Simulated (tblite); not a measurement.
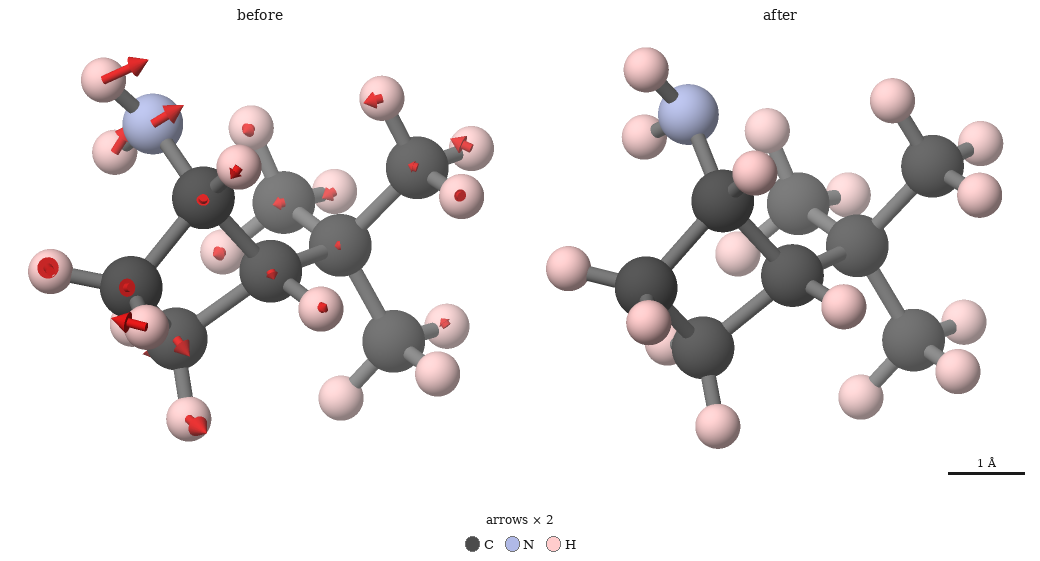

The structure of C8H17N before (left) and after (right) a relaxation, at one scale. The red arrows give the displacements, 2 times their true length.

Style: ball-and-stick. Shown at a tilt.

Theory: GFN2-xTB geometry optimisation, gas phase in tblite. 

Question: What changed between the two?

Answer: The atom that moves furthest after the best rigid fit is an H atom (0.35 Å). By element the largest moves are H 0.35 Å, N 0.25 Å, C 0.16 Å. Near-neighbour distances that change, for instance: C–H 1.110 → 1.088 Å, C–C 1.559 → 1.539 Å, C–N 1.461 → 1.446 Å, C–C 1.569 → 1.554 Å. Among the angles between lasting bonds that change: N–C–H 114.7° → 107.1°, C–C–N 108.5° → 116.0°, C–N–H 115.6° → 109.8°. After 77 geometry steps the energy has fallen by 26.6 kJ/mol. Cost: 0.65 s on 1 thread of Arm Neoverse V1, with other jobs on the host.
